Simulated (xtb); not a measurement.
**Run report: BSiHClF3, geometry relaxation (part 2 of 3)**

BSiHClF3, SMILES F[Si](F)(F)BCl; GFN2-xTB (xtb 6.7.1). 

Geometry of the input (Å):
```
F  0.7054  -1.1666  1.6090
Si 0.0353  -0.8070  0.2150
F  -1.2674  -1.5045  0.0463
F  0.9779  -1.7085  -0.9057
B  0.0012  1.1862  -0.2120
Cl -0.9487  2.1866  0.6021
H  0.5356  1.6300  -1.1742
```

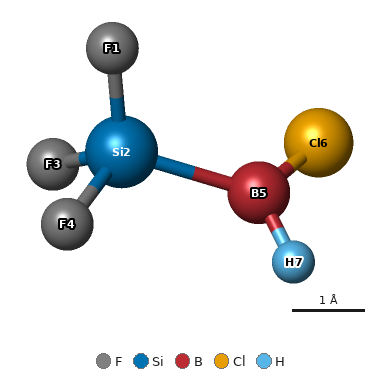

The structure as given in the input (ball-and-stick view, seen at a tilt; atoms are numbered from 1 in the order of the input).

Output, continued:
```
 iter      E             dE          RMSdq      gap      omega  full diag
   1    -22.4949794 -0.224950E+02  0.111E+00    2.93       0.0  T
   2    -22.4957657 -0.786322E-03  0.728E-01    2.91       1.0  T
   3    -22.4958440 -0.783367E-04  0.518E-01    2.93       1.0  T
   4    -22.4957926  0.514361E-04  0.187E-01    2.90       1.0  T
   5    -22.4958679 -0.752496E-04  0.516E-02    2.93       1.0  T
   6    -22.4958687 -0.894227E-06  0.435E-02    2.92       1.0  T
   7    -22.4958732 -0.442641E-05  0.189E-02    2.93       2.0  T
   8    -22.4958742 -0.991052E-06  0.894E-03    2.93       4.2  T
   9    -22.4958743 -0.129326E-06  0.267E-03    2.93      14.2  T
  10    -22.4958743 -0.669757E-08  0.985E-04    2.93      38.4  T
  11    -22.4958743 -0.129345E-08  0.451E-04    2.93      83.9  T
     SCC iter.                  ...        0 min,  0.011 sec
     gradient                   ...        0 min,  0.004 sec
 * total energy  :   -22.4247092 Eh     change       -0.6772897E-02 Eh
   gradient norm :     0.0135659 Eh/α   predicted    -0.7910041E-02 (  16.79%)
   displ. norm   :     0.2260007 α      lambda       -0.1996617E-02
   maximum displ.:     0.1548330 α      in ANC's #2, #3, #5, ...

........................................................................
.............................. CYCLE    4 ..............................
........................................................................

 iter      E             dE          RMSdq      gap      omega  full diag
   1    -22.4930000 -0.224930E+02  0.101E+00    2.94       0.0  T
   2    -22.4930285 -0.285240E-04  0.631E-01    2.92       1.0  T
   3    -22.4929819  0.465712E-04  0.161E-01    2.95       1.0  T
   4    -22.4930405 -0.585835E-04  0.548E-02    2.92       1.0  T
   5    -22.4930439 -0.339632E-05  0.282E-02    2.93       1.3  T
   6    -22.4930442 -0.321488E-06  0.107E-02    2.93       3.5  T
   7    -22.4930446 -0.339544E-06  0.653E-03    2.93       5.8  T
   8    -22.4930447 -0.100546E-06  0.335E-03    2.93      11.3  T
   9    -22.4930447 -0.232303E-07  0.191E-03    2.93      19.8  T
  10    -22.4930447 -0.491080E-08  0.526E-04    2.93      71.9  T
  11    -22.4930447 -0.276611E-09  0.229E-04    2.93     165.1  T
     SCC iter.                  ...        0 min,  0.008 sec
     gradient                   ...        0 min,  0.005 sec
 * total energy  :   -22.4253232 Eh     change       -0.6140186E-03 Eh
   gradient norm :     0.0104599 Eh/α   predicted    -0.1049296E-02 (  70.89%)
   displ. norm   :     0.0866411 α      lambda       -0.4780792E-03
   maximum displ.:     0.0584958 α      in ANC's #3, #2, #1, ...

........................................................................
.............................. CYCLE    5 ..............................
........................................................................

 iter      E             dE          RMSdq      gap      omega  full diag
   1    -22.4932299 -0.224932E+02  0.412E-01    2.94       0.0  T
   2    -22.4932351 -0.517334E-05  0.257E-01    2.94       1.0  T
   3    -22.4932355 -0.447425E-06  0.359E-02    2.94       1.1  T
   4    -22.4932359 -0.398000E-06  0.143E-02    2.94       2.6  T
   5    -22.4932365 -0.579815E-06  0.745E-03    2.94       5.1  T
   6    -22.4932366 -0.253141E-07  0.224E-03    2.94      16.9  T
   7    -22.4932366 -0.403366E-08  0.164E-03    2.94      23.1  T
   8    -22.4932366 -0.556510E-08  0.991E-04    2.94      38.1  T
   9    -22.4932366 -0.244221E-08  0.418E-04    2.94      90.5  T
     SCC iter.                  ...        0 min,  0.015 sec
     gradient                   ...        0 min,  0.005 sec
 * total energy  :   -22.4255915 Eh     change       -0.2682365E-03 Eh
   gradient norm :     0.0054928 Eh/α   predicted    -0.2408344E-03 ( -10.22%)
   displ. norm   :     0.0396647 α      lambda       -0.1221147E-03
   maximum displ.:     0.0198604 α      in ANC's #1, #3, #9, ...

........................................................................
.............................. CYCLE    6 ..............................
........................................................................

 iter      E             dE          RMSdq      gap      omega  full diag
   1    -22.4932057 -0.224932E+02  0.162E-01    2.93       0.0  T
   2    -22.4932060 -0.318578E-06  0.104E-01    2.93       1.0  T
   3    -22.4932062 -0.152200E-06  0.105E-02    2.93       3.6  T
   4    -22.4932062 -0.367108E-07  0.624E-03    2.93       6.1  T
   5    -22.4932063 -0.445197E-07  0.264E-03    2.93      14.3  T
   6    -22.4932063 -0.293412E-08  0.131E-03    2.93      28.8  T
   7    -22.4932063 -0.509541E-08  0.924E-04    2.93      40.9  T
   8    -22.4932063 -0.202282E-08  0.493E-04    2.93      76.7  T
     SCC iter.                  ...        0 min,  0.005 sec
     gradient                   ...        0 min,  0.005 sec
 * total energy  :   -22.4256955 Eh     change       -0.1039942E-03 Eh
   gradient norm :     0.0043893 Eh/α   predicted    -0.6115452E-04 ( -41.19%)
   displ. norm   :     0.1062158 α      lambda       -0.3090629E-03
   maximum displ.:     0.0616068 α      in ANC's #9, #1, #10, ...

........................................................................
.............................. CYCLE    7 ..............................
........................................................................

 iter      E             dE          RMSdq      gap      omega  full diag
   1    -22.4928616 -0.224929E+02  0.434E-01    2.92       0.0  T
   2    -22.4928646 -0.306787E-05  0.281E-01    2.91       1.0  T
   3    -22.4928648 -0.209801E-06  0.369E-02    2.92       1.0  T
   4    -22.4928659 -0.106811E-05  0.218E-02    2.91       1.7  T
   5    -22.4928668 -0.844912E-06  0.983E-03    2.91       3.8  T
   6    -22.4928668 -0.744505E-07  0.460E-03    2.91       8.2  T
   7    -22.4928669 -0.609008E-07  0.308E-03    2.91      12.3  T
   8    -22.4928669 -0.235812E-07  0.169E-03    2.91      22.4  T
   9    -22.4928669 -0.581727E-08  0.915E-04    2.91      41.3  T
  10    -22.4928669 -0.122727E-08  0.211E-04    2.91     179.1  T
     SCC iter.                  ...        0 min,  0.006 sec
     gradient                   ...        0 min,  0.004 sec
 * total energy  :   -22.4258679 Eh     change       -0.1724538E-03 Eh
   gradient norm :     0.0034760 Eh/α   predicted    -0.1562768E-03 (  -9.38%)
   displ. norm   :     0.0249717 α      lambda       -0.3226919E-04
   maximum displ.:     0.0158205 α      in ANC's #3, #10, #4, ...

........................................................................
.............................. CYCLE    8 ..............................
........................................................................

 iter      E             dE          RMSdq      gap      omega  full diag
   1    -22.4932446 -0.224932E+02  0.852E-02    2.91       0.0  T
   2    -22.4932447 -0.999659E-07  0.554E-02    2.91       1.0  T
   3    -22.4932446  0.116035E-06  0.701E-03    2.91       5.4  T
   4    -22.4932447 -0.173469E-06  0.458E-03    2.91       8.3  T
   5    -22.4932447 -0.176502E-07  0.133E-03    2.91      28.4  T
   6    -22.4932447 -0.215350E-08  0.739E-04    2.91      51.2  T
   7    -22.4932447 -0.117446E-08  0.391E-04    2.91      96.6  T
     SCC iter.                  ...        0 min,  0.005 sec
     gradient                   ...        0 min,  0.004 sec
 * total energy  :   -22.4258918 Eh     change       -0.2391150E-04 Eh
   gradient norm :     0.0024035 Eh/α   predicted    -0.1614374E-04 ( -32.49%)
   displ. norm   :     0.0339121 α      lambda       -0.2294554E-04
   maximum displ.:     0.0266727 α      in ANC's #3, #1, #10, ...

........................................................................
.............................. CYCLE    9 ..............................
........................................................................

 iter      E             dE          RMSdq      gap      omega  full diag
   1    -22.4937529 -0.224938E+02  0.893E-02    2.92       0.0  T
   2    -22.4937531 -0.218853E-06  0.574E-02    2.92       1.0  T
   3    -22.4937527  0.426677E-06  0.106E-02    2.92       3.6  T
   4    -22.4937532 -0.513570E-06  0.654E-03    2.92       5.8  T
   5    -22.4937533 -0.449228E-07  0.299E-03    2.92      12.7  T
   6    -22.4937533 -0.759402E-08  0.197E-03    2.92      19.2  T
   7    -22.4937533 -0.770982E-08  0.801E-04    2.92      47.2  T
   8    -22.4937533 -0.181800E-08  0.295E-04    2.92     128.3  T
     SCC iter.                  ...        0 min,  0.005 sec
     gradient                   ...        0 min,  0.004 sec
 * total energy  :   -22.4259050 Eh     change       -0.1313733E-04 Eh
   gradient norm :     0.0009599 Eh/α   predicted    -0.1148703E-04 ( -12.56%)
   displ. norm   :     0.0152256 α      lambda       -0.2436085E-05
   maximum displ.:     0.0119649 α      in ANC's #3, #1, #6, ...

........................................................................
.............................. CYCLE   10 ..............................
........................................................................

 iter      E             dE          RMSdq      gap      omega  full diag
   1    -22.4939047 -0.224939E+02  0.370E-02    2.92       0.0  T
   2    -22.4939048 -0.653019E-07  0.232E-02    2.92       1.6  T
   3    -22.4939047  0.546843E-07  0.511E-03    2.92       7.4  T
   4    -22.4939048 -0.615643E-07  0.336E-03    2.92      11.2  T
   5    -22.4939048 -0.203650E-07  0.137E-03    2.92      27.6  T
   6    -22.4939048 -0.835275E-09  0.111E-03    2.92      34.0  T
   7    -22.4939048 -0.284532E-08  0.371E-04    2.92     101.9  T
   8    -22.4939048 -0.305533E-09  0.151E-04    2.92     251.1  T
     SCC iter.                  ...        0 min,  0.005 sec
     gradient                   ...        0 min,  0.005 sec
 * total energy  :   -22.4259071 Eh     change       -0.2170811E-05 Eh
   gradient norm :     0.0006853 Eh/α   predicted    -0.1219298E-05 ( -43.83%)
   displ. norm   :     0.0071518 α      lambda       -0.9103582E-06
   maximum displ.:     0.0040398 α      in ANC's #3, #6, #2, ...

   *** GEOMETRY OPTIMIZATION CONVERGED AFTER 10 ITERATIONS ***

------------------------------------------------------------------------
 total energy gain   :        -0.0217080 Eh      -13.6220 kcal/mol
 total RMSD          :         0.1551947 a0        0.0821 Å
 total power (kW/mol):        -5.6994240 (step) -368.0641 (real)
------------------------------------------------------------------------

 ANCopt (total)                0 d,  0 h,  0 min,  0.155 sec
 optimizer setup                ...        0 min,  0.000 sec (  0.090%)
 model hessian                  ...        0 min,  0.000 sec (  0.272%)
 ANC generation                 ...        0 min,  0.000 sec (  0.119%)
 coordinate transformation      ...        0 min,  0.000 sec (  0.074%)
 single point calculation       ...        0 min,  0.151 sec ( 97.583%)
 optimization log               ...        0 min,  0.001 sec (  0.598%)
 hessian update                 ...        0 min,  0.000 sec (  0.078%)
 rational function              ...        0 min,  0.001 sec (  0.579%)

================
 final structure:
================
7
 xtb: 6.7.1
F            0.64672179930188       -1.17085540477505        1.57316262531618
Si           0.07667171538052       -0.76681135479521        0.13841395610345
F           -1.30181696449677       -1.57113704285231        0.09124585169562
F            0.99777589120548       -1.63363714074725       -0.83544618187257
B           -0.01622880139324        1.14087853460207       -0.27174469195761
Cl          -0.90829836801811        2.20734558498945        0.67876474712111
H            0.54437472802025        1.61048682357830       -1.19386630640618

 Bond Distances (Angstroems)
 ---------------------------
F1-Si2=1.5958        Si2-F1=1.5958        Si2-F3=1.5967        Si2-F4=1.5963        Si2-B5=1.9535        F3-Si2=1.5967
F4-Si2=1.5963        B5-Si2=1.9535        B5-Cl6=1.6842        B5-H7=1.1769         Cl6-B5=1.6842        H7-B5=1.1769
 B  H  Rav=1.1769 sigma=0.0000  Rmin=1.1769  Rmax=1.1769     1
 Si B  Rav=1.9535 sigma=0.0000  Rmin=1.9535  Rmax=1.9535     1
 Si F  Rav=1.5963 sigma=0.0003  Rmin=1.5958  Rmax=1.5967     3
 Cl B  Rav=1.6842 sigma=0.0000  Rmin=1.6842  Rmax=1.6842     1

 selected bond angles (degree)
 --------------------
F3-Si2-F1=101.97               F4-Si2-F1=101.82               F4-Si2-F3=101.92               B5-Si2-F1=116.94
B5-Si2-F3=116.40               B5-Si2-F4=115.44               Cl6-B5-Si2=121.67              H7-B5-Si2=122.11
H7-B5-Cl6=116.22

 selected dihedral angles (degree)
 ---------------------------------
Cl6-B5-Si2-F1=301.44          Cl6-B5-Si2-F3= 62.23          Cl6-B5-Si2-F4=181.68          H7-B5-Si2-F1=121.50
H7-B5-Si2-F3=242.29           H7-B5-Si2-F4=  1.74
           -------------------------------------------------
          |                Final Singlepoint                |
           -------------------------------------------------
```

The xtb run behind this (7 atoms in its input) needed 0.33 s (wall time) on one thread of Intel Xeon at 2.5 GHz (Skylake/Cascade Lake). Command: `xtb geom.xyz --gfn2 -o normal -P 1 > out.txt 2> xtb.err`. The host was shared with other jobs.
